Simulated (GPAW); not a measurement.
# Charge redistribution in HfTe₂

HfTe₂ in the trigonal space group P3̄m1; a = 3.962 Å and c = 7.247 Å. The map shows the electron density less that of free, spherical, neutral atoms set at the same places, in a plane through a Hf atom and its nearest Te neighbour. It comes from a density by PBE in GPAW (a 450 eV cutoff and 7 × 7 × 3 k-points). The geometry is the one relaxed with PBE. Red marks more electrons than in the free atoms, blue fewer; grey discs hide the 0.65 Å about each nucleus in or near the plane.

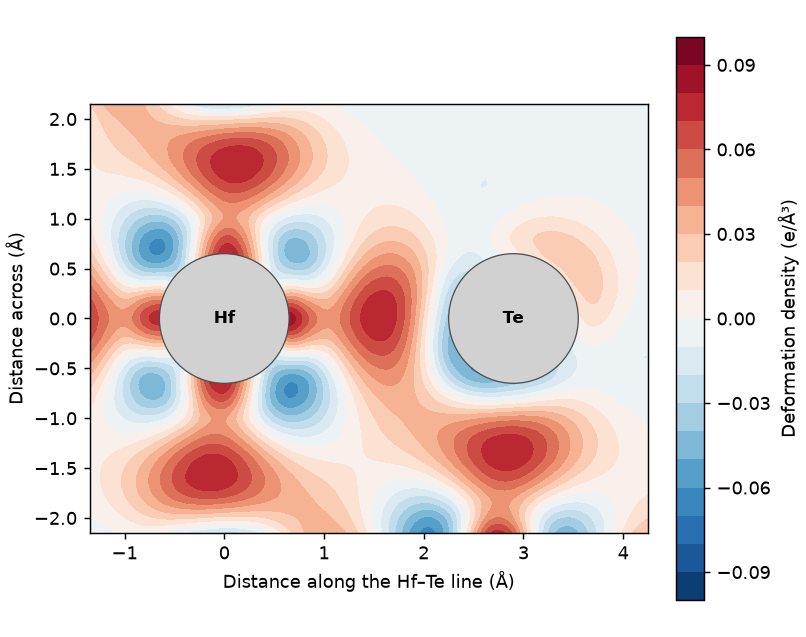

**Does electron density gather or thin out halfway between Hf and Te?** It gathers: the map stands at 0.080 e/Å³ there.

**What would the map show for atoms that didn't interact?** Zero everywhere, since the free atoms' density is taken off.

Counted over the region closer to an atom than to any other, the charges are Te −0.13 e and Hf +0.25 e (positive where electrons were lost).

Values given without a source come from calculations.

The run (GPAW, SCF and density, PBE, HfTe2, 3 atoms, k-mesh 7×7×3, cutoff 450 eV) took 6.8 s on 4 MPI ranks of Intel Xeon Platinum 8488C (Sapphire Rapids), shared host.
